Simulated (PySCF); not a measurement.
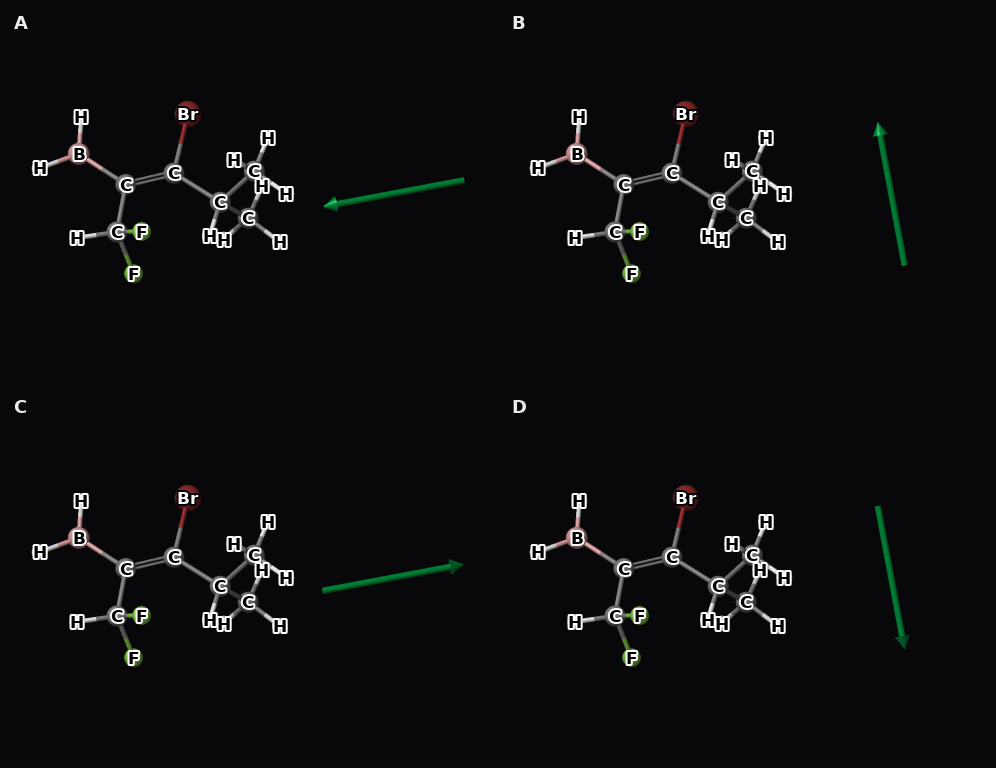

The same molecule four times, each with an arrow. Computed geometry: GFN2-xTB optimisation. No frequency run is at hand to confirm it as a minimum. Method: PBE0/pcSseg-1, gas phase (PySCF 2.14.0).

### Which arrow points along the dipole moment, from the negative to the positive end?

C. The dipole moment is 0.90 D.

The geometry is semi-empirical. Around B, Br such bond lengths and angles can be off by a tenth of an ångström or more and by several degrees, and values that hang on the shape move with them.

Timing: the PBE0/pcSseg-1 NMR shielding run behind this (20 atoms in its input) needed 2 min on one thread of Arm Neoverse N1, with a peak memory of 1.1 GiB. The host was shared, so the time is rough.
